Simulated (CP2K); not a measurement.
# CH2FNOSn (SMILES O=C=[N][SnH2][F]) at AM1

What is the vertical singlet–triplet gap of CH2FNOSn at AM1? 

The calculation is run with CP2K 2026.2.

2 further runs of the same task are left out: 2 set aside as unsound or not needed. Runs told in other sessions of the task aren't counted.

## Step 1: The molecule

The species is CH2FNOSn (7 atoms), meant as a singlet with charge 0. SMILES: `O=C=[N][SnH2][F]`. Geometry: relaxed at PBE0-D4/def2-TZVP. This is one conformer, not always the lowest.

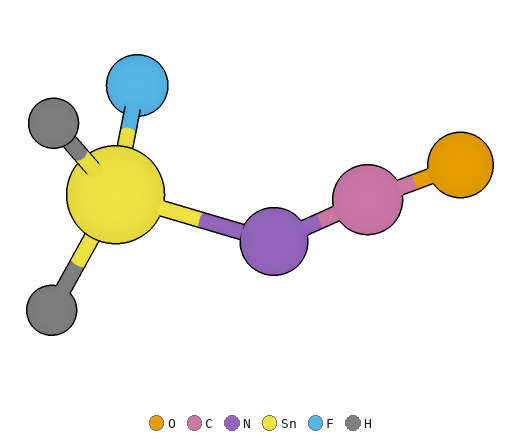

The structure, seen from a chosen angle (oxygen amber, carbon pink, nitrogen purple, tin yellow, fluorine blue, hydrogen grey).

## Step 2: The energy at AM1

qs.inp reads:

```
&GLOBAL
 PROJECT qs
 RUN_TYPE ENERGY
 PRINT_LEVEL MEDIUM
&END GLOBAL

&FORCE_EVAL
 METHOD QUICKSTEP
 &DFT
  &QS
   METHOD AM1
   EPS_DEFAULT 1.0E-10
   &SE
    &COULOMB
     CUTOFF [angstrom] 50
     RC_RANGE [angstrom] 0
    &END COULOMB
    &EXCHANGE
     CUTOFF [angstrom] 50
     RC_RANGE [angstrom] 0
    &END EXCHANGE
   &END SE
  &END QS
  &POISSON
   PERIODIC NONE
   POISSON_SOLVER ANALYTIC
  &END POISSON
  &SCF
   SCF_GUESS ATOMIC
   EPS_SCF 1.0E-06
   MAX_SCF 40
   &OT
    MINIMIZER DIIS
    PRECONDITIONER FULL_ALL
   &END OT
   &OUTER_SCF
    EPS_SCF 1.0E-06
    MAX_SCF 5
   &END OUTER_SCF
  &END SCF
  &PRINT
   &MOMENTS
    PERIODIC F
    REFERENCE COM
    MAX_MOMENT 1
   &END MOMENTS
   &MO_CUBES
    NLUMO 3
    NHOMO -1
    WRITE_CUBE F
   &END MO_CUBES
   &HIRSHFELD OFF
   &END HIRSHFELD
  &END PRINT
 &END DFT
 &SUBSYS
  &CELL
   ABC 10.6 12.6 10.9
   PERIODIC NONE
  &END CELL
  &COORD
   O     -0.221700    -2.869300    -0.931600
   C     -0.121500    -1.906800    -0.283800
   N     -0.020900    -0.958200     0.449400
   Sn     0.157400     1.031600     0.318500
   F     -0.877100     1.510000    -1.220100
   H     -0.618600     1.696100     1.665200
   H      1.763800     1.428500    -0.043200
  &END COORD
  &TOPOLOGY
   &CENTER_COORDINATES
   &END CENTER_COORDINATES
  &END TOPOLOGY
 &END SUBSYS
&END FORCE_EVAL
```

Launch:

```
$ OMP_NUM_THREADS=1 cp2k.psmp qs.inp > qs.out
```

Log:

```text
CP2K| version string:                                       CP2K version 2026.2
[...]
 GLOBAL| Method name                                                        CP2K
[...]
 GLOBAL| Run type                                                         ENERGY
[...]
                             - Atoms:                                          7
[...]
                             - Spherical basis functions:                     22
[...]
 Number of electrons:                                                         28
[...]
     1 OT DIIS     0.15E+00    0.0     0.38497883       -40.5315428837 -4.05E+01
[...]
     8 OT DIIS     0.15E+00    0.0     0.00000062       -45.9147434506 -1.56E-10
  *** SCF run converged in     8 steps ***
  Core-core repulsion energy [eV]:                           1684.49394647583790
  Core Hamiltonian energy [eV]:                             -2075.57771526838042
  Two-electron integral energy [eV]:                        -1716.63987983304696
  Electronic energy [eV]:                                   -2933.89765518490367
  Total energy [eV]:                                        -1249.40370870906577
  Atomic reference energy [eV]:                              1248.45735375926847
  Heat of formation [kcal/mol]:                               -21.82346531482620
[...]
 SE_DIPOLE| Moment [Debye]         -1.79885077      -2.94934148      -2.21041957
 SE_DIPOLE| Derivative [a.u.]       0.00000000       0.00000000       0.00000000
 *** WARNING in qs_scf_post_se.F:140 :: Printing of MO cube files not ***
 *** implemented for Semi-Empirical method.                           ***
 ENERGY| Total FORCE_EVAL ( QS ) energy [hartree]            -45.914743450581078
[...]
```

Wall time 1 s (1 thread of AMD EPYC 9R45 (Zen 5), shared host); peak memory 0.19 GiB.

## Step 3: The triplet at the same level

mol.inp reads:

```
&GLOBAL
 PROJECT_NAME mol
 RUN_TYPE ENERGY
 PRINT_LEVEL MEDIUM
&END GLOBAL
&FORCE_EVAL
 METHOD QS
 &DFT
  CHARGE 0
  MULTIPLICITY 3
  UNRESTRICTED_KOHN_SHAM T
  &QS
   METHOD AM1
   EPS_DEFAULT 1.0E-10
   &SE
    &COULOMB
     CUTOFF [angstrom] 50
     RC_RANGE [angstrom] 0
    &END COULOMB
    &EXCHANGE
     CUTOFF [angstrom] 50
     RC_RANGE [angstrom] 0
    &END EXCHANGE
   &END SE
  &END QS
  &POISSON
   PERIODIC NONE
   POISSON_SOLVER ANALYTIC
  &END POISSON
  &SCF
   SCF_GUESS ATOMIC
   EPS_SCF 1.0E-06
   MAX_SCF 40
   &OT ON
    MINIMIZER DIIS
    PRECONDITIONER FULL_ALL
   &END OT
   &OUTER_SCF
    EPS_SCF 1.0E-06
    MAX_SCF 5
   &END OUTER_SCF
  &END SCF
  &PRINT
   &MOMENTS
    PERIODIC F
    REFERENCE COM
    MAX_MOMENT 1
   &END MOMENTS
   &MO_CUBES
    NLUMO 3
    NHOMO -1
    WRITE_CUBE F
   &END MO_CUBES
   &HIRSHFELD OFF
   &END HIRSHFELD
  &END PRINT
 &END DFT
 &SUBSYS
  &CELL
   ABC [angstrom] 10.6 12.6 10.9
   PERIODIC NONE
  &END CELL
  &COORD
   O     -0.221700    -2.869300    -0.931600
   C     -0.121500    -1.906800    -0.283800
   N     -0.020900    -0.958200     0.449400
   Sn     0.157400     1.031600     0.318500
   F     -0.877100     1.510000    -1.220100
   H     -0.618600     1.696100     1.665200
   H      1.763800     1.428500    -0.043200
  &END COORD
  &TOPOLOGY
   &CENTER_COORDINATES
   &END CENTER_COORDINATES
  &END TOPOLOGY
 &END SUBSYS
&END FORCE_EVAL
```

Launch:

```
$ OMP_NUM_THREADS=1 cp2k.psmp -i mol.inp > mol.out 2>&1
```

Log:

```text
CP2K| version string:                                       CP2K version 2026.2
[...]
 GLOBAL| Method name                                                        CP2K
[...]
 GLOBAL| Run type                                                         ENERGY
[...]
                             - Atoms:                                          7
[...]
                             - Spherical basis functions:                     22
[...]
 Number of electrons:                                                         15
[...]
     1 OT DIIS     0.15E+00    0.0     0.19168548       -40.6548974530 -4.07E+01
[...]
    15 OT DIIS     0.15E+00    0.0     0.00000060       -45.8089336624 -8.54E-10
  *** SCF run converged in    15 steps ***
  Core-core repulsion energy [eV]:                           1684.49394647583790
  Core Hamiltonian energy [eV]:                             -2073.44115133073683
  Two-electron integral energy [eV]:                        -1715.15454618546346
  Electronic energy [eV]:                                   -2931.01842442346879
  Total energy [eV]:                                        -1246.52447794763043
  Atomic reference energy [eV]:                              1248.45735375926847
  Heat of formation [kcal/mol]:                                44.57317863892343
[...]
 SE_DIPOLE| Moment [Debye]         -2.14316948      -2.28370020      -1.52922157
 SE_DIPOLE| Derivative [a.u.]       0.00000000       0.00000000       0.00000000
 *** WARNING in qs_scf_post_se.F:140 :: Printing of MO cube files not ***
 *** implemented for Semi-Empirical method.                           ***
 ENERGY| Total FORCE_EVAL ( QS ) energy [hartree]            -45.808933662419875
[...]
```

Run time: 1.4 s. Hardware: 1 thread of AMD EPYC 9R45 (Zen 5), shared host; peak memory 0.19 GiB.

## Step 4: Outcome

At AM1:

```
                                        quantity           value
                           singlet: total energy    -45.91474 Eh
                          singlet: dipole moment          4.10 D
                      singlet: heat of formation  -21.8 kcal/mol
                           triplet: total energy    -45.80893 Eh
                          triplet: dipole moment          3.49 D
                      triplet: heat of formation   44.6 kcal/mol
vertical energy of the triplet above the singlet        2.879 eV
```

**Reading.** At this shape the triplet lies 2.88 eV (66 kcal/mol) above the singlet.
